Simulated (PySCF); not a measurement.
## Geometry relaxation of SiCl₂

System: SiCl₂.
Method: PBE0/def2-TZVP, RKS, dispersion D4 (PySCF 2.14.0).

The atoms were displaced at random from an optimised geometry.

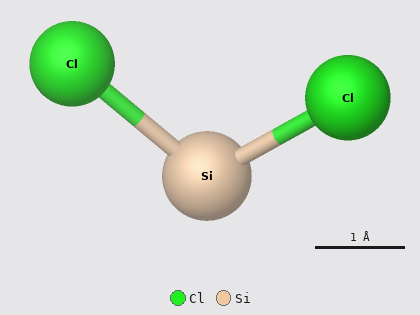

The starting structure (ball-and-stick view, seen at a tilt).

Key numbers:

- outcome: converged
- total energy: −1209.575116 hartree
- dispersion energy: −0.003015 hartree
- basis functions: 111
- HOMO: −7.74 eV
- LUMO: −2.86 eV
- dipole moment: 0.87 D
- hardware: 1 thread of Arm Neoverse V1, 24 GiB of memory available, shared host
- wall time: 52 s
- peak memory: 1 GiB

The input (calc.py):
```python
from pyscf import gto, dft
from pyscf.geomopt.geometric_solver import kernel as optimise

molecule = gto.Mole()
molecule.atom = 'mol.xyz'
molecule.basis = 'def2-tzvp'
molecule.max_memory = 1860
molecule.charge = 0
molecule.verbose = 3
molecule.build()

myscf = dft.RKS(molecule, xc='pbe0')
myscf = myscf.density_fit(auxbasis='def2-universal-jkfit')
myscf.disp = 'd4'
myscf.conv_tol = 1e-09
myscf.max_cycle = 100
myscf.grids.level = 4
converged, mol_eq = optimise(myscf, maxsteps=100)
print('converged:', converged)
print(mol_eq.tostring())

myscf.reset(mol_eq)
molecule = mol_eq
myscf.kernel()
etot = myscf.e_tot
print('E = %.10f Eh' % etot)
```

File mol.xyz:
```
3

Cl     0.299784     1.571821     0.361221
Si    -0.788597    -0.029871    -0.417914
Cl     0.446229    -1.600155     0.105694
```

Launch command:
```bash
OMP_NUM_THREADS=1 python calc.py
```

What the program printed:
```
#|     Arguments passed to driver run_optimizer():      |#
customengine              <pyscf.geomopt.geometric_solver.PySCFEngine object>
maxiter                   100
----------------------------------------------------------
Custom engine selected.
Bonds will be generated from interatomic distances less than 1.20 times sum of covalent radii
9 internal coordinates being used (instead of 9 Cartesians)
Internal coordinate system (atoms numbered from 1):
Distance 1-2
Distance 2-3
Angle 1-2-3
Translation-X 1-3
Translation-Y 1-3
Translation-Z 1-3
Rotation-A 1-3
Rotation-B 1-3
Rotation-C 1-3
<class 'geometric.internal.Distance'> : 2
<class 'geometric.internal.Angle'> : 1
<class 'geometric.internal.TranslationX'> : 1
<class 'geometric.internal.TranslationY'> : 1
<class 'geometric.internal.TranslationZ'> : 1
<class 'geometric.internal.RotationA'> : 1
<class 'geometric.internal.RotationB'> : 1
<class 'geometric.internal.RotationC'> : 1
> ===== Optimization Info: ====
> Job type: Energy minimization
> Maximum number of optimization cycles: 100
> Initial / maximum trust radius (Angstrom): 0.100 / 0.300
> Convergence Criteria:
> Will converge when all 5 criteria are reached:
>  |Delta-E| < 1.00e-06
>  RMS-Grad  < 3.00e-04
>  Max-Grad  < 4.50e-04
>  RMS-Disp  < 1.20e-03
>  Max-Disp  < 1.80e-03
> === End Optimization Info ===

Geometry optimization cycle 1
Cartesian coordinates (Angstrom)
 Atom        New coordinates             dX        dY        dZ
  Cl   0.299784   1.571821   0.361221   -0.000000  0.000000  0.000000
  Si  -0.788597  -0.029871  -0.417914    0.000000  0.000000  0.000000
  Cl   0.446229  -1.600155   0.105694   -0.000000  0.000000 -0.000000

WARN: Mole.unit (angstrom) is changed to Bohr

converged SCF energy = -1209.57500431729
--------------- DFRKS_Scanner gradients ---------------
         x                y                z
0 Cl     0.0020378610     0.0009333916     0.0012363324
1 Si    -0.0005991146    -0.0045783778    -0.0008184564
2 Cl    -0.0014391821     0.0036421523    -0.0004187066
----------------------------------------------
cycle 1: E = -1209.57500432  dE = -1209.58  norm(grad) = 0.00663738
Step    0 : Gradient = 3.832e-03/4.689e-03 (rms/max) Energy = -1209.5750043173
Hessian Eigenvalues: 5.00000e-02 5.00000e-02 5.00000e-02 ... 2.50000e-01 2.62413e-01 2.80852e-01

Geometry optimization cycle 2
Cartesian coordinates (Angstrom)
 Atom        New coordinates             dX        dY        dZ
  Cl   0.293403   1.583613   0.358942   -0.006381  0.011792 -0.002279
  Si  -0.780182  -0.025749  -0.412789    0.008415  0.004122  0.005125
  Cl   0.444209  -1.615979   0.102874   -0.002020 -0.015824 -0.002820
converged SCF energy = -1209.57510147803
--------------- DFRKS_Scanner gradients ---------------
         x                y                z
0 Cl     0.0007437608     0.0011014598     0.0005310720
1 Si     0.0000928912    -0.0021929380    -0.0001775591
2 Cl    -0.0008359583     0.0010896815    -0.0003537869
----------------------------------------------
cycle 2: E = -1209.57510148  dE = -9.71607e-05  norm(grad) = 0.00298479
Step    1 : Displace = 1.368e-02/1.627e-02 (rms/max) Trust = 1.000e-01 (=) Grad = 1.723e-03/2.202e-03 (rms/max) E (change) = -1209.5751014780 (-9.716e-05) Quality = 1.186
Hessian Eigenvalues: 4.99990e-02 5.00000e-02 5.00000e-02 ... 1.80170e-01 2.71829e-01 3.04109e-01

Geometry optimization cycle 3
Cartesian coordinates (Angstrom)
 Atom        New coordinates             dX        dY        dZ
  Cl   0.291903   1.583391   0.358103   -0.001500 -0.000223 -0.000839
  Si  -0.779499  -0.023034  -0.412142    0.000683  0.002715  0.000647
  Cl   0.445000  -1.618393   0.103080    0.000791 -0.002414  0.000205
converged SCF energy = -1209.57511448759
--------------- DFRKS_Scanner gradients ---------------
         x                y                z
0 Cl     0.0001462765     0.0003800965     0.0001199851
1 Si     0.0001201342    -0.0005791936     0.0000094397
2 Cl    -0.0002655063     0.0001972680    -0.0001296702
----------------------------------------------
cycle 3: E = -1209.57511449  dE = -1.30096e-05  norm(grad) = 0.000810232
Step    2 : Displace = 2.430e-03/2.913e-03 (rms/max) Trust = 1.414e-01 (+) Grad = 4.678e-04/5.916e-04 (rms/max) E (change) = -1209.5751144876 (-1.301e-05) Quality = 1.232
Hessian Eigenvalues: 4.99867e-02 5.00000e-02 5.00000e-02 ... 1.42281e-01 2.70632e-01 2.96904e-01

Geometry optimization cycle 4
Cartesian coordinates (Angstrom)
 Atom        New coordinates             dX        dY        dZ
  Cl   0.291761   1.582119   0.357915   -0.000143 -0.001272 -0.000187
  Si  -0.780076  -0.022115  -0.412392   -0.000577  0.000920 -0.000250
  Cl   0.445681  -1.617958   0.103528    0.000682  0.000435  0.000449
converged SCF energy = -1209.57511578306
--------------- DFRKS_Scanner gradients ---------------
         x                y                z
0 Cl    -0.0000097163     0.0000207527    -0.0000056590
1 Si     0.0000360689    -0.0000167804     0.0000222783
2 Cl    -0.0000254757    -0.0000059324    -0.0000169155
----------------------------------------------
cycle 4: E = -1209.57511578  dE = -1.29546e-06  norm(grad) = 6.00526e-05
Step    3 : Displace = 1.115e-03/1.339e-03 (rms/max) Trust = 2.000e-01 (+) Grad = 3.467e-05/4.559e-05 (rms/max) E (change) = -1209.5751157831 (-1.295e-06) Quality = 1.068
Hessian Eigenvalues: 4.98872e-02 5.00000e-02 5.00000e-02 ... 1.44089e-01 2.63452e-01 2.79847e-01

Geometry optimization cycle 5
Cartesian coordinates (Angstrom)
 Atom        New coordinates             dX        dY        dZ
  Cl   0.291749   1.581913   0.357913   -0.000011 -0.000206 -0.000003
  Si  -0.780250  -0.022104  -0.412507   -0.000174  0.000011 -0.000115
  Cl   0.445836  -1.617695   0.103657    0.000155  0.000263  0.000129
converged SCF energy = -1209.57511580595
--------------- DFRKS_Scanner gradients ---------------
         x                y                z
0 Cl    -0.0000022706    -0.0000053240    -0.0000042812
1 Si     0.0000069701     0.0000048722     0.0000082879
2 Cl    -0.0000038432    -0.0000015338    -0.0000043117
----------------------------------------------
cycle 5: E = -1209.57511581  dE = -2.28936e-08  norm(grad) = 1.51179e-05
```

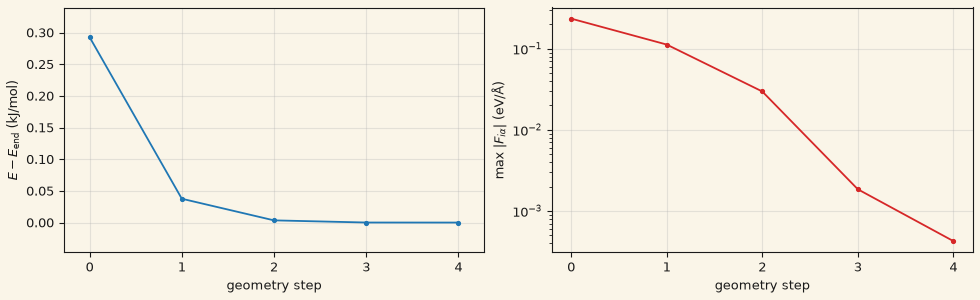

Progress of the relaxation, step by step (steps are counted from 0).

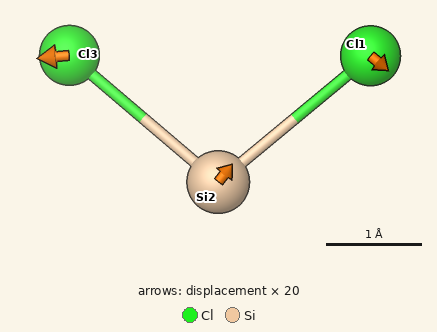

The starting structure with the displacements as orange arrows, magnified 20 times (ball-and-stick view, seen on its broad side). The two geometries are laid on each other by the best rigid fit. The atom that moves furthest after the best rigid fit is Cl3 (0.018 Å). Largest moves by element: Cl 0.018 Å, Si 0.013 Å. Among the contacts that change: Si2–Cl3 2.065 → 2.077 Å, Cl1–Si2 2.087 → 2.077 Å. Over 4 geometry steps the energy falls by 0.29 kJ/mol. Largest force component: 0.24 eV/Å at the start, 0.00043 eV/Å at the end. (Atoms are counted from 1 in the order of the input.)

```
Step    4 : Displace = 2.403e-04/2.670e-04 (rms/max) Trust = 2.828e-01 (+) Grad = 8.728e-06/1.187e-05 (rms/max) E (change) = -1209.5751158059 (-2.289e-08) Quality = 1.163
Hessian Eigenvalues: 4.98872e-02 5.00000e-02 5.00000e-02 ... 1.44089e-01 2.63452e-01 2.79847e-01
Converged! =D

converged: True
Cl          0.29174935        1.58191265        0.35791275
Si         -0.78024981       -0.02210397       -0.41250729
Cl          0.44583573       -1.61769462        0.10365698
converged SCF energy = -1209.57511580596
E = -1209.5751158060 Eh
```

Trajectory as extended XYZ (Å, eV, eV/Å), 5 frames, from step=0 to step=4:
```
3
Properties=species:S:1:pos:R:3:forces:R:3 step=0 energy=-32914.21264
Cl    0.2998    1.5718    0.3612   -0.1048  -0.0480  -0.0636
Si   -0.7886   -0.0299   -0.4179    0.0308   0.2354   0.0421
Cl    0.4462   -1.6002    0.1057    0.0740  -0.1873   0.0215
3
Properties=species:S:1:pos:R:3:forces:R:3 step=1 energy=-32914.21528
Cl    0.2934    1.5836    0.3589   -0.0382  -0.0566  -0.0273
Si   -0.7802   -0.0257   -0.4128   -0.0048   0.1128   0.0091
Cl    0.4442   -1.6160    0.1029    0.0430  -0.0560   0.0182
3
Properties=species:S:1:pos:R:3:forces:R:3 step=2 energy=-32914.21563
Cl    0.2919    1.5834    0.3581   -0.0075  -0.0195  -0.0062
Si   -0.7795   -0.0230   -0.4121   -0.0062   0.0298  -0.0005
Cl    0.4450   -1.6184    0.1031    0.0137  -0.0101   0.0067
3
Properties=species:S:1:pos:R:3:forces:R:3 step=3 energy=-32914.21567
Cl    0.2918    1.5821    0.3579    0.0005  -0.0011   0.0003
Si   -0.7801   -0.0221   -0.4124   -0.0019   0.0009  -0.0011
Cl    0.4457   -1.6180    0.1035    0.0013   0.0003   0.0009
3
Properties=species:S:1:pos:R:3:forces:R:3 step=4 energy=-32914.21567
Cl    0.2917    1.5819    0.3579    0.0001   0.0003   0.0002
Si   -0.7802   -0.0221   -0.4125   -0.0004  -0.0003  -0.0004
Cl    0.4458   -1.6177    0.1037    0.0002   0.0001   0.0002
```

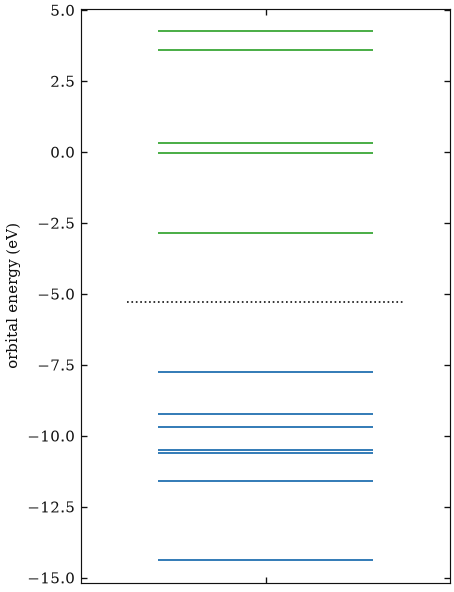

Orbital energies near the frontier; the dotted line parts filled from empty levels, and levels within 0.02 eV of each other stand side by side. Highest filled −7.74 eV, lowest empty −2.86 eV, 4.88 eV apart.
